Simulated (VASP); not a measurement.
## 2H-WSe2 monolayer and its bilayer

What are the lattice, gap and band positions of 2H-WSe2 monolayer, and what does a second sheet change?

Method: PBE with D3(BJ), no spin polarisation; plane waves and PAW (W, Se), in the first sound run; inputs show where later runs differ, in VASP 6.6.1.

## (1) The structure

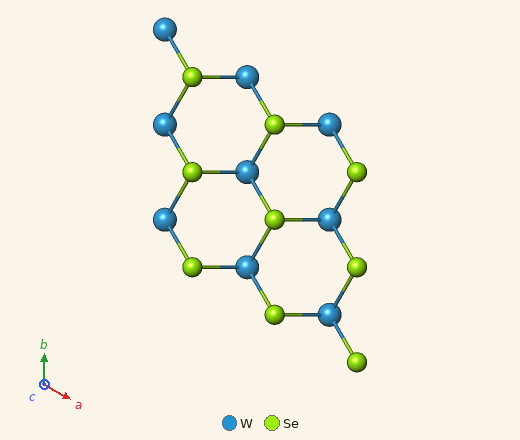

Start, viewed from above; tungsten blue, selenium green. 3×3×1 cells are drawn.

The cell holds 3 atoms: 1 W and 2 Se. Cell: a = 3.320 Å, b = 3.320 Å, c = 22.000 Å, α = 90.0°, β = 90.0°, γ = 120.0°. Vacuum lies along c.

Structure file:

```
W Se
1.0
     3.32000    0.00000    0.00000
    -1.66000    2.87520    0.00000
     0.00000    0.00000   22.00000
W Se
1 2
Cartesian
  0.0000 1.9168 11.0000
  1.6600 0.9584 9.3300
  1.6600 0.9584 12.6700
```

## (2) Relaxing the monolayer

The sheet's cell relaxes in its plane with the atoms, while the vacuum is kept.

Input file INCAR:

```
SYSTEM = WSe2
PREC = Normal
ENCUT = 350
EDIFF = 1E-06
NELM = 120
ISMEAR = 0
SIGMA = 0.03
LREAL = .FALSE.
ALGO = Normal
GGA = PE
IVDW = 12
NBANDS = 15
LASPH = .TRUE.
LORBIT = 11
LWAVE = .FALSE.
LCHARG = .FALSE.
KPAR = 4
IBRION = 2
NSW = 50
ISIF = 3
EDIFFG = -0.015
POTIM = 0.4
IDIPOL = 3
LDIPOL = .TRUE.
DIPOL = 0.5 0.5 0.5
LATTICE_CONSTRAINTS = .TRUE. .TRUE. .FALSE.
```

Input file POSCAR:

```
WSe2
1.0
    3.3200000000      0.0000000000      0.0000000000
   -1.6600000000      2.8752043406      0.0000000000
    0.0000000000      0.0000000000     22.0000000000
W Se
1 2
Direct
    0.3333333333      0.6666666667      0.5000000000
    0.6666666667      0.3333333333      0.4240909091
    0.6666666667      0.3333333333      0.5759090909
```

Input file KPOINTS:

```
Automatic mesh
0
Gamma
12 12 1
0 0 0
```

The projector-augmented-wave data sets are W and Se (PBE family, release 64).

Command:

```sh
$ mpirun -np 4 vasp_std
```

Output:

```text
[banner, memory and clock lines left out]
running    4 mpi-ranks, on    1 nodes
 distrk:  each k-point on    1 cores,    4 groups
 distr:  one band on    1 cores,    1 groups

 POSCAR found type information on POSCAR W Se
 POSCAR found :  2 types and       3 ions
 LDA part: xc-table for (Slater+PW92), standard interpolation
 POSCAR, INCAR and KPOINTS ok, starting setup
 FFT: planning ... GRIDC
 FFT: planning ... GRID_SOFT
 FFT: planning ... GRID
 WAVECAR not read
 entering main loop
       N       E                     dE             d eps       ncg     rms          rms(c)
DAV:   1     0.105933135743E+03    0.10593E+03   -0.50064E+03   570   0.646E+02
DAV:   2    -0.111067740899E+02   -0.11704E+03   -0.10895E+03   879   0.149E+02
DAV:   3    -0.225413010215E+02   -0.11435E+02   -0.11331E+02   829   0.573E+01
DAV:   4    -0.227412882747E+02   -0.19999E+00   -0.19941E+00   697   0.916E+00
DAV:   5    -0.227452841168E+02   -0.39958E-02   -0.39928E-02   809   0.115E+00    0.218E+01
DAV:   6    -0.219094645350E+02    0.83582E+00   -0.25558E+00   862   0.111E+01    0.839E+00
DAV:   7    -0.217823184650E+02    0.12715E+00   -0.12644E+00   738   0.833E+00    0.532E+00
DAV:   8    -0.216733959146E+02    0.10892E+00   -0.18467E-01   752   0.360E+00    0.428E-01
DAV:   9    -0.216731274959E+02    0.26842E-03   -0.28885E-02   801   0.110E+00    0.241E-01
DAV:  10    -0.216718102221E+02    0.13173E-02   -0.19458E-03   801   0.305E-01    0.133E-01
DAV:  11    -0.216715321744E+02    0.27805E-03   -0.26544E-04   759   0.106E-01    0.777E-02
DAV:  12    -0.216712311572E+02    0.30102E-03   -0.32903E-04   773   0.908E-02    0.193E-02
DAV:  13    -0.216713649391E+02   -0.13378E-03   -0.97546E-05   675   0.489E-02    0.340E-02
DAV:  14    -0.216716763332E+02   -0.31139E-03   -0.42135E-05   626   0.341E-02    0.977E-03
DAV:  15    -0.216717818646E+02   -0.10553E-03   -0.77969E-06   710   0.177E-02    0.142E-02
DAV:  16    -0.216718656109E+02   -0.83746E-04   -0.50825E-06   694   0.946E-03    0.312E-03
DAV:  17    -0.216718922002E+02   -0.26589E-04   -0.43333E-07   688   0.286E-03    0.225E-03
DAV:  18    -0.216719087981E+02   -0.16598E-04   -0.47742E-07   570   0.253E-03    0.142E-03
DAV:  19    -0.216719115642E+02   -0.27660E-05   -0.51688E-08   656   0.102E-03    0.422E-04
DAV:  20    -0.216719134593E+02   -0.18951E-05   -0.64929E-08   467   0.118E-03    0.289E-04
DAV:  21    -0.216719135872E+02   -0.12795E-06   -0.85450E-09   621   0.634E-04
   1 F= -.22666028E+02 E0= -.22666028E+02  d E =-.226660E+02
 curvature:   0.00 expect dE= 0.000E+00 dE for cont linesearch  0.000E+00
 trial: gam= 0.00000 g(F)=  0.157E-04 g(S)=  0.298E-01 ort = 0.000E+00 (trialstep = 0.100E+01)
 search vector abs. value=  0.298E-01
 bond charge predicted
       N       E                     dE             d eps       ncg     rms          rms(c)
DAV:   1    -0.216867449662E+02   -0.14832E-01   -0.13744E+00   598   0.708E+00    0.158E+00
DAV:   2    -0.216600397836E+02    0.26705E-01   -0.42980E-02   731   0.145E+00    0.116E+00
DAV:   3    -0.216512025166E+02    0.88373E-02   -0.36280E-02   724   0.118E+00    0.265E-01
DAV:   4    -0.216503246894E+02    0.87783E-03   -0.32751E-03   717   0.439E-01    0.129E-01
DAV:   5    -0.216504055181E+02   -0.80829E-04   -0.30673E-04   696   0.117E-01    0.713E-02
DAV:   6    -0.216503443883E+02    0.61130E-04   -0.21816E-04   773   0.836E-02    0.119E-02
DAV:   7    -0.216503423968E+02    0.19915E-05   -0.55436E-06   808   0.162E-02    0.521E-03
DAV:   8    -0.216503420118E+02    0.38502E-06   -0.88094E-07   553   0.597E-03
   2 F= -.22673736E+02 E0= -.22673736E+02  d E =-.770731E-02
[...]
3 F= -.22676223E+02 E0= -.22676223E+02  d E =-.101950E-01
[...]
4 F= -.22678405E+02 E0= -.22678405E+02  d E =-.218157E-02
 trial-energy change:   -0.002182  1 .order   -0.002193   -0.002903   -0.001484
 step:   2.0324(harm=  1.9126)  dis= 0.01563  next Energy=   -22.679257 (dE=-0.303E-02)
 bond charge predicted
       N       E                     dE             d eps       ncg     rms          rms(c)
DAV:   1    -0.216627035112E+02    0.55439E-03   -0.13139E-01   577   0.204E+00    0.157E-01
DAV:   2    -0.216625514015E+02    0.15211E-03   -0.55967E-03   724   0.488E-01    0.113E-01
DAV:   3    -0.216624330907E+02    0.11831E-03   -0.14813E-04   738   0.724E-02    0.892E-02
DAV:   4    -0.216623537040E+02    0.79387E-04   -0.15642E-04   703   0.668E-02    0.394E-02
DAV:   5    -0.216623483380E+02    0.53660E-05   -0.25032E-05   710   0.312E-02    0.142E-02
DAV:   6    -0.216623471034E+02    0.12346E-05   -0.26500E-06   738   0.103E-02    0.707E-03
DAV:   7    -0.216623475982E+02   -0.49482E-06   -0.48738E-07   509   0.612E-03
   5 F= -.22679177E+02 E0= -.22679177E+02  d E =-.295318E-02
 curvature:  -1.04 expect dE=-0.819E-05 dE for cont linesearch -0.785E-05
 trial: gam= 0.00000 g(F)=  0.578E-05 g(S)=  0.208E-05 ort =-0.161E-03 (trialstep = 0.115E+01)
 search vector abs. value=  0.786E-05
 reached required accuracy - stopping structural energy minimisation
```

Elapsed: 30 s, on 4 MPI ranks of AMD EPYC 7R43, shared host; peak memory 0.7 GiB; 1.9 min of CPU time.

Lines that name or quote the potential files are left out of all logs, and their timing lines are given in words.

From OUTCAR (step 2):

```text
ion  position               nearest neighbor table
   1  0.333  0.667  0.500-   2 2.54   3 2.54   2 2.54   3 2.54   2 2.54   3 2.54
   2  0.667  0.333  0.424-   1 2.54   1 2.54   1 2.54
   3  0.667  0.333  0.576-   1 2.54   1 2.54   1 2.54

  LATTYP: Found a hexagonal cell.
 ALAT       =     3.3200000000
 C/A-ratio  =     6.6265060241

 Subroutine GETGRP returns: Found 12 space group operations
 (whereof 12 operations were pure point group operations)

The static configuration has the point symmetry D_3h.

 Found     19 irreducible k-points:

   k-points           NKPTS =     19   k-points in BZ     NKDIM =     19   number of bands    NBANDS=     15

   dimension x,y,z NGX =    16 NGY =   16 NGZ =  108
   dimension x,y,z NGXF=    32 NGYF=   32 NGZF=  216

   ENCUT  =  350.0 eV  25.72 Ry    5.07 a.u.   5.06  5.06 33.56*2*pi/ulx,y,z

   NELECT =      18.0000    total number of electrons

 k-points in reciprocal lattice and weights: Automatic mesh
   0.00000000  0.00000000  0.00000000       0.007
   0.08333333  0.00000000  0.00000000       0.042
   0.16666667  0.00000000  0.00000000       0.042
   0.25000000  0.00000000  0.00000000       0.042
   0.33333333  0.00000000  0.00000000       0.042
   0.41666667  0.00000000  0.00000000       0.042
   0.50000000  0.00000000  0.00000000       0.021
   0.08333333  0.08333333  0.00000000       0.042
   0.16666667  0.08333333  0.00000000       0.083
[...]
0.33333333  0.25000000  0.00000000       0.083
   0.33333333  0.33333333  0.00000000       0.014

 Edisp (eV)   -1.01515

 dipolmoment           0.000000      0.000000      0.000000 electrons x Angstroem

 average (electrostatic) potential at core
       1 -47.8090       2 -60.3269       3 -60.3269

 E-fermi :  -1.9043

 k-point     1 :       0.0000    0.0000    0.0000
  band No.  band energies     occupation
    ...
      5      -4.3647      2.00000
      6      -4.3413      2.00000
      7      -3.2270      2.00000
      8      -3.2270      2.00000
      9      -2.5239      2.00000
     10       0.9467      0.00000
     11       0.9467      0.00000
     12       1.0980      0.00000
     13       1.0980      0.00000
     14       2.1952      0.00000
    ...

 k-point     2 :       0.0833    0.0000    0.0000
  band No.  band energies     occupation
    ...
      5      -4.5567      2.00000
      6      -4.2611      2.00000
      7      -3.4068      2.00000
      8      -3.2150      2.00000
      9      -2.5460      2.00000
     10       0.6262      0.00000
     11       0.6953      0.00000
     12       0.9594      0.00000
     13       1.1253      0.00000
     14       2.4977      0.00000
    ...

 k-point     3 :       0.1667    0.0000    0.0000
  band No.  band energies     occupation
    ...
      5      -5.0585      2.00000
      6      -3.9746      2.00000
      7      -3.8271      2.00000
      8      -3.3990      2.00000
      9      -2.6980      2.00000
     10       0.0088      0.00000
     11       0.4872      0.00000
     12       0.6474      0.00000
     13       1.5213      0.00000
     14       2.9410      0.00000
    ...

 Edisp (eV)   -1.01683

  Total       0.00898     0.00898    -0.08891     0.00000     0.00000    -0.00000
  in kB       0.07025     0.07025    -0.69555     0.00000     0.00000    -0.00000
  external pressure =       -0.19 kB  Pullay stress =        0.00 kB

  energy-cutoff  :      350.00
  volume of cell :      204.81
      direct lattice vectors                 reciprocal lattice vectors
     3.278675417  0.000000000  0.000000000     0.305001219  0.176092536  0.000000000
    -1.639337708  2.839416202  0.000000000    -0.000000000  0.352185072  0.000000000
     0.000000000  0.000000000 22.000000000     0.000000000  0.000000000  0.045454545

 POSITION                                       TOTAL-FORCE (eV/Angst)
 -----------------------------------------------------------------------------------
     -0.00000      1.89294     11.00000         0.000000      0.000000     -0.000000
      1.63934      0.94647      9.31474         0.000000      0.000000      0.008656
      1.63934      0.94647     12.68526        -0.000000     -0.000000     -0.008656
 -----------------------------------------------------------------------------------
    total drift:                                0.000001     -0.000001      0.000000

  FREE ENERGIE OF THE ION-ELECTRON SYSTEM (eV)
  ---------------------------------------------------
  free  energy   TOTEN  =       -22.6791765008 eV

  energy  without entropy=      -22.6791765008  energy(sigma->0) =      -22.67917650

 reached required accuracy - stopping structural energy minimisation

 vacuum level on the upper side and lower side of the slab         2.949         2.949

 total charge
# of ion       s       p       d       tot
------------------------------------------
    1        0.537   0.624   4.197   5.358
    2        1.475   2.352   0.068   3.895
    3        1.475   2.352   0.068   3.895
--------------------------------------------------
tot          3.487   5.328   4.333  13.148

[... 3 further parts left out ...]
```

This run has no spin polarisation, although W can carry a moment. The gap is read on the k-mesh alone, so it is an upper bound where the band edges lie off the mesh. The data set W keeps the semicore shell frozen, which is cheaper and a little less accurate. The run keeps the 12 symmetry operations of its start, so it cannot find a distortion of lower symmetry.

Relaxation path:

```
step  energy less that of the first step (eV)  largest force (eV/Å)  pressure (GPa)  volume (Å³)
   1                                   0.0000                0.0143           -0.58       210.00
   2                                  -0.0077                0.3096            0.54       204.23
   3                                  -0.0102                0.2007            0.15       206.10
   4                                  -0.0124                0.1034            0.07       205.51
   5                                  -0.0131                0.0087           -0.02       204.81
```

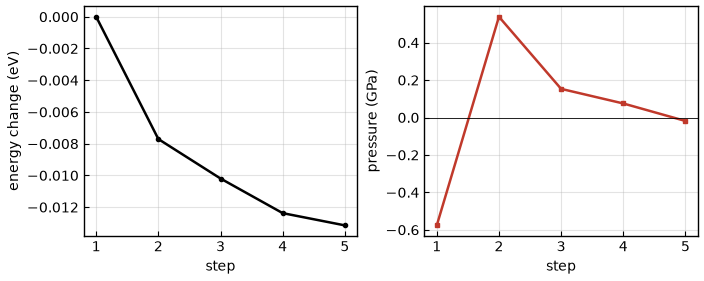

Energy and pressure along the relaxation.

| cell as run | before | after | change |
| --- | --- | --- | --- |
| a (Å) | 3.320 | 3.279 | -1.2 % |
| b (Å) | 3.320 | 3.279 | -1.2 % |

The atoms that moved most (Å, along periodic axes as changes of fractional coordinates times the final cell, across vacuum about the mean position):

```
atom     dx     dy      dz  length
 Se2  0.000  0.000  -0.015   0.015
 Se3  0.000  0.000   0.015   0.015
```

Final coordinates:

```xyz
3
Lattice="3.2787 0.0000 0.0000 -1.6393 2.8394 0.0000 0.0000 0.0000 22.0000" Properties=species:S:1:pos:R:3
W     0.0000    1.8929   11.0000
Se    1.6393    0.9465    9.3147
Se    1.6393    0.9465   12.6853
```

This step gave:

- electronic cycles: 50
- electrons: 18
- free energy (TOTEN): -22.68 eV
- Fermi energy: -1.904 eV
- metallic: no
- dipole moment: 0, 0, 0 e·Å
- gap on the k-mesh: 1.645 eV
- least direct gap on the k-mesh: 1.682 eV

The run ended after 5 ionic steps, 0.013 eV below its first step, once forces and stress met EDIFFG = -0.015.

## (3) A second relaxation

The plane waves were chosen for the start cell, so the relaxation is repeated from its end.

INCAR: that of step 2 with these lines changed.

```diff
@@ -18,3 +18,3 @@
 IBRION = 2
-NSW = 50
+NSW = 30
 ISIF = 3
```

Input file POSCAR:

```
WSe2
1.0
    3.2786754165      0.0000000000      0.0000000000
   -1.6393377083      2.8394162015      0.0000000000
    0.0000000000      0.0000000000     22.0000000000
W Se
1 2
Direct
    0.3333333333      0.6666666667      0.5000000000
    0.6666666667      0.3333333333      0.4233974758
    0.6666666667      0.3333333333      0.5766025242
```

KPOINTS is that of step 2.

Command:

```sh
$ mpirun -np 4 vasp_std
```

Output:

```text
[... set-up lines as in an earlier step ...]
 entering main loop
       N       E                     dE             d eps       ncg     rms          rms(c)
DAV:   1     0.103893134161E+03    0.10389E+03   -0.49745E+03   578   0.644E+02
DAV:   2    -0.117718263636E+02   -0.11566E+03   -0.10796E+03   909   0.148E+02
DAV:   3    -0.225172766216E+02   -0.10745E+02   -0.10670E+02   808   0.554E+01
DAV:   4    -0.226939549547E+02   -0.17668E+00   -0.17604E+00   696   0.862E+00
DAV:   5    -0.226976823074E+02   -0.37274E-02   -0.37263E-02   794   0.111E+00    0.224E+01
DAV:   6    -0.219000493249E+02    0.79763E+00   -0.23400E+00   855   0.107E+01    0.883E+00
DAV:   7    -0.217734421427E+02    0.12661E+00   -0.12714E+00   731   0.830E+00    0.533E+00
DAV:   8    -0.216623586321E+02    0.11108E+00   -0.19359E-01   738   0.370E+00    0.424E-01
DAV:   9    -0.216621275966E+02    0.23104E-03   -0.30767E-02   808   0.113E+00    0.240E-01
DAV:  10    -0.216606155555E+02    0.15120E-02   -0.22533E-03   780   0.327E-01    0.129E-01
DAV:  11    -0.216603647931E+02    0.25076E-03   -0.25835E-04   759   0.107E-01    0.770E-02
DAV:  12    -0.216600375813E+02    0.32721E-03   -0.38723E-04   752   0.986E-02    0.230E-02
DAV:  13    -0.216601810069E+02   -0.14343E-03   -0.96567E-05   661   0.499E-02    0.395E-02
DAV:  14    -0.216605345765E+02   -0.35357E-03   -0.44627E-05   626   0.366E-02    0.105E-02
DAV:  15    -0.216606281586E+02   -0.93582E-04   -0.66577E-06   724   0.175E-02    0.120E-02
DAV:  16    -0.216607278881E+02   -0.99729E-04   -0.66407E-06   703   0.114E-02    0.324E-03
DAV:  17    -0.216607551224E+02   -0.27234E-04   -0.48851E-07   695   0.330E-03    0.197E-03
DAV:  18    -0.216607697896E+02   -0.14667E-04   -0.42540E-07   554   0.249E-03    0.143E-03
DAV:  19    -0.216607724513E+02   -0.26617E-05   -0.59396E-08   642   0.110E-03    0.477E-04
DAV:  20    -0.216607744479E+02   -0.19966E-05   -0.75106E-08   488   0.126E-03    0.262E-04
DAV:  21    -0.216607745818E+02   -0.13389E-06   -0.90754E-09   642   0.662E-04
   1 F= -.22677603E+02 E0= -.22677603E+02  d E =-.226776E+02
 curvature:   0.00 expect dE= 0.000E+00 dE for cont linesearch  0.000E+00
 trial: gam= 0.00000 g(F)=  0.606E-05 g(S)=  0.145E-08 ort = 0.000E+00 (trialstep = 0.100E+01)
 search vector abs. value=  0.606E-05
 reached required accuracy - stopping structural energy minimisation
```

The job ended after 12 s (4 MPI ranks; peak memory 0.65 GiB; 44 s of CPU time).

Parts of OUTCAR (step 3):

```text
  LATTYP: Found a hexagonal cell.
 ALAT       =     3.2786754165
 C/A-ratio  =     6.7100268265

The static configuration has the point symmetry D_3h.

 Found     19 irreducible k-points:

   ENCUT  =  350.0 eV  25.72 Ry    5.07 a.u.   5.00  5.00 33.56*2*pi/ulx,y,z

   NELECT =      18.0000    total number of electrons

 E-fermi :  -1.9017

 k-point     1 :       0.0000    0.0000    0.0000
  band No.  band energies     occupation
    ...
      5      -4.3621      2.00000
      6      -4.3392      2.00000
      7      -3.2247      2.00000
      8      -3.2247      2.00000
      9      -2.5215      2.00000
     10       0.9490      0.00000
     11       0.9490      0.00000
     12       1.1003      0.00000
     13       1.1003      0.00000
     14       2.2087      0.00000
    ...

 k-point     2 :       0.0833   -0.0000    0.0000
  band No.  band energies     occupation
    ...
      5      -4.5545      2.00000
      6      -4.2587      2.00000
      7      -3.4044      2.00000
      8      -3.2127      2.00000
      9      -2.5437      2.00000
     10       0.6287      0.00000
     11       0.6976      0.00000
     12       0.9617      0.00000
     13       1.1276      0.00000
     14       2.5143      0.00000
    ...

 Edisp (eV)   -1.01683

  Total       0.00024     0.00024    -0.09753    -0.00000    -0.00000     0.00000
  in kB       0.00186     0.00186    -0.76292    -0.00000    -0.00000     0.00000
  external pressure =       -0.25 kB  Pullay stress =        0.00 kB

  energy-cutoff  :      350.00
  volume of cell :      204.81
      direct lattice vectors                 reciprocal lattice vectors
     3.278675417  0.000000000  0.000000000     0.305001219  0.176092536  0.000000000
    -1.639337708  2.839416202  0.000000000     0.000000000  0.352185072  0.000000000
     0.000000000  0.000000000 22.000000000     0.000000000  0.000000000  0.045454545

 POSITION                                       TOTAL-FORCE (eV/Angst)
 -----------------------------------------------------------------------------------
     -0.00000      1.89294     11.00000         0.000000      0.000000      0.000000
      1.63934      0.94647      9.31474        -0.000000     -0.000000      0.008860
      1.63934      0.94647     12.68526        -0.000000      0.000000     -0.008860
 -----------------------------------------------------------------------------------
    total drift:                                0.000001     -0.000001      0.000000

  FREE ENERGIE OF THE ION-ELECTRON SYSTEM (eV)
  ---------------------------------------------------
  free  energy   TOTEN  =       -22.6776034846 eV

  energy  without entropy=      -22.6776034846  energy(sigma->0) =      -22.67760348

 vacuum level on the upper side and lower side of the slab         2.824         2.824

 total charge
# of ion       s       p       d       tot
------------------------------------------
    1        0.537   0.624   4.200   5.361
    2        1.475   2.352   0.068   3.895
    3        1.475   2.352   0.068   3.895
--------------------------------------------------
tot          3.487   5.327   4.336  13.150

[... 5 parts as in an earlier step ...]

[... 7 further parts left out ...]
```

CONTCAR:

```
WSe2
   1.00000000000000
     3.2786754165000001    0.0000000000000000    0.0000000000000000
    -1.6393377083000000    2.8394162015000002    0.0000000000000000
     0.0000000000000000    0.0000000000000000   22.0000000000000000
  W               Se
     1     2
Direct
     0.3333333332999970    0.6666666667000030    0.5000000000000000
     0.6666666667000030    0.3333333332999970    0.4233974758000016
     0.6666666667000030    0.3333333332999970    0.5766025241999984
```

Little changed from the start: no atom moved by 0.005 Å and no cell edge by 0.1 %.

Numbers from this step:

* electronic cycles: 21
* Fermi energy: -1.902 eV

The start already met the threshold, so nothing moved.

[end of part 1 of 8]

[Lines on the potential files, build, host, timing and source positions are cut from VASP's logs without a mark.]

[Logs are printed without paths, hosts, clocks, repeated set-up lines and the standing remarks that a program may print on its own settings, such as how far it seeks lower states.]

[Hosts, paths, dates, database ids (printed as entryN), source tags and the programs' standing remarks are cut or masked in the printed files.]

[Runs that stopped without an error message from VASP are left out.]

[In band tables of VASP the shares of atoms and orbitals are scaled to a sum of 1 inside the atoms' spheres.]
